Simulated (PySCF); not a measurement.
## Run report: C₄H₅F₂N, excited-state calculation

The run: excited-state calculation of C₄H₅F₂N. Method and program: TDDFT PBE0/ANO-RCC-VDZP, vertical, gas phase, core orbitals frozen in the response (PySCF 2.14.0).

Some settings of this run were made unusual or wrong on purpose. The geometry comes from this level: GFN2-xTB.

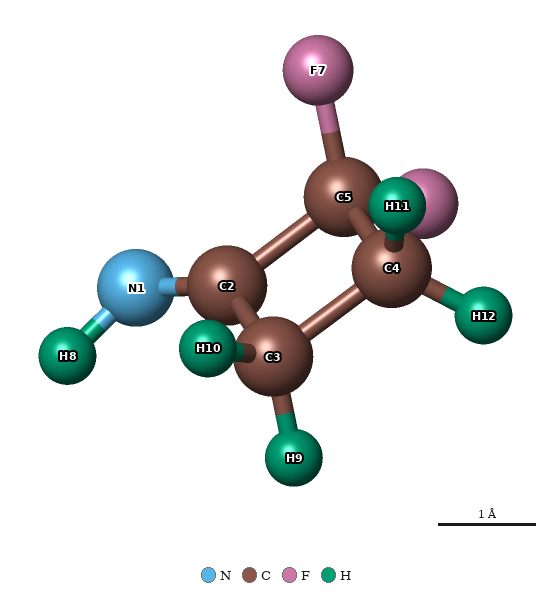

The structure (ball-and-stick view, seen at a tilt; atoms are numbered from 1 in the order of the input). Bond lengths as drawn: C–C 1.52 to 1.54 Å, C–F 1.36 Å, C–H 1.09 Å, C–N 1.24 Å and H–N 1.02 Å.

**Input file**
```
{"job": {"kind": "uv", "xc": "PBE0", "basis": "ANO-RCC-VDZP", "nstates": 12, "ntriplets": 0, "tda": false, "scf": {"guess": "random", "max_cycle": 93}}, "charge": 0, "multiplicity": 1}
N      1.567839     1.118482    -0.982654
C      0.685842     0.445308    -0.422889
C      0.422221    -0.992037    -0.014759
C     -0.939675    -0.560901     0.564310
C     -0.657892     0.890977     0.144432
F     -0.597806     1.783719     1.162571
F     -1.530582     1.410841    -0.752957
H      2.396985     0.612662    -1.286939
H      1.134399    -1.376193     0.713880
H      0.370504    -1.681380    -0.856039
H     -1.809329    -0.979388     0.064356
H     -1.041309    -0.672776     1.640662
```

The first line tells a small driver script what to run in PySCF; the rest is the geometry in Å.

Run on 1 CPU thread, shared host.

Launched with:
```bash
OMP_NUM_THREADS=1 python <driver script> task.json out
```

**The program's output**
```
start from random orthonormal orbitals
final grid: 105896 points
cycle   1  E = -361.9917162459  dE = -2.321e+02  |g| = 1.058e+01  |ddm| = 4.095e+02
cycle   2  E = -246.7206819732  dE =  1.153e+02  |g| = 1.486e+01  |ddm| = 4.047e+01
cycle   3  E = -396.8661595265  dE = -1.501e+02  |g| = 4.701e+00  |ddm| = 4.044e+01
cycle   4  E = -379.2298947902  dE =  1.764e+01  |g| = 9.322e+00  |ddm| = 1.663e+01
cycle   5  E = -406.3604311579  dE = -2.713e+01  |g| = 3.761e+00  |ddm| = 7.859e+00
cycle   6  E = -408.8762612694  dE = -2.516e+00  |g| = 1.647e+00  |ddm| = 4.534e+00
cycle   7  E = -409.2408566488  dE = -3.646e-01  |g| = 1.128e+00  |ddm| = 1.877e+00
cycle   8  E = -409.4847663375  dE = -2.439e-01  |g| = 3.814e-01  |ddm| = 1.079e+00
cycle   9  E = -409.5015483758  dE = -1.678e-02  |g| = 2.911e-01  |ddm| = 5.328e-01
cycle  10  E = -409.5194247111  dE = -1.788e-02  |g| = 8.825e-02  |ddm| = 3.534e-01
cycle  11  E = -409.5211906413  dE = -1.766e-03  |g| = 1.460e-02  |ddm| = 9.446e-02
cycle  12  E = -409.5212350479  dE = -4.441e-05  |g| = 6.898e-03  |ddm| = 2.139e-02
cycle  13  E = -409.5212456188  dE = -1.057e-05  |g| = 8.197e-04  |ddm| = 6.551e-03
cycle  14  E = -409.5212457295  dE = -1.107e-07  |g| = 3.780e-04  |ddm| = 8.967e-04
cycle  15  E = -409.5212457575  dE = -2.804e-08  |g| = 7.884e-05  |ddm| = 3.888e-04
cycle  16  E = -409.5212457589  dE = -1.365e-09  |g| = 2.589e-05  |ddm| = 9.194e-05
cycle  17  E = -409.5212457590  dE = -1.368e-10  |g| = 5.645e-06  |ddm| = 2.488e-05
converged SCF energy = -409.5212457590

Static polarisability (au): isotropic 48.445, principal 38.555 48.620 58.159

Singlet excitations
state   eV       nm        f      main configurations
  1   4.7283    262.2   0.00188   H->L 0.99
  2   6.7950    182.5   0.00143   H-2->L 0.97
  3   6.9352    178.8   0.03969   H->L+1 0.90, H->L+2 0.10
  4   7.5434    164.4   0.00445   H->L+2 0.83, H->L+1 0.10
  5   7.8388    158.2   0.00022   H-3->L 0.98
  6   7.8413    158.1   0.12706   H-1->L 0.83
  7   8.3891    147.8   0.00442   H->L+3 0.97
  8   8.5651    144.8   0.01615   H-4->L 0.57, H->L+4 0.40
  9   8.5666    144.7   0.00139   H-1->L+1 0.91
 10   8.7688    141.4   0.10327   H->L+4 0.50, H-4->L 0.34
 11   8.8353    140.3   0.00969   H-2->L+1 0.96
 12   8.9953    137.8   0.00012   H-6->L 0.95
```

**What the run reported**

| quantity | value |
| --- | --- |
| outcome | converged |
| total energy | −409.521246 hartree |
| HOMO | −7.78 eV |
| LUMO | −1.11 eV |
| dipole moment | 4.28 D |
| mean polarisability | 48.44 a.u. |
| lowest excitation | 4.73 eV |
| wall time | 22 s |
| peak memory | 0.63 GiB |

**What went wrong**

Some settings of this run were drawn to be unusual or wrong. It converged; results that depend on the unusual settings are not reference values.

Hardware used: one thread of Arm Neoverse V1. The machine was shared with other jobs.
